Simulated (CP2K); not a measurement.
# The N K edge of oxamide in the gas phase

Oxamide (C₂H₄N₂O₂) as a free molecule: its N 1s excitations, computed by linear-response time-dependent DFT in CP2K (PBE with 45 % exact exchange, aug-cc-pVDZ basis) at a relaxed geometry; the core level is corrected by the GW2X method. Each line is drawn as a Gaussian of 0.6 eV full width. The dashed line marks the ionisation threshold.

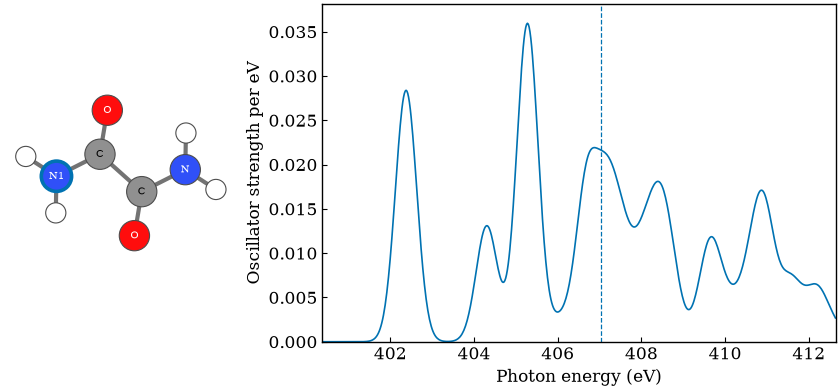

The first maximum lies at 402.4 eV, 4.6 eV below the threshold at 407.0 eV. N1 stands for two atoms with the same bonds; the curves are for one atom. Vibrations are left out, and the scale can be off by about 1 eV. Lines above the threshold stand for a continuum and depend on the basis set.

The run (CP2K, core-level spectrum, PBEh(45%), all-electron, C2H4N2O2, 10 atoms, basis aug-cc-pVDZ) took 19 s on 2 threads of Arm Neoverse V2, shared host.
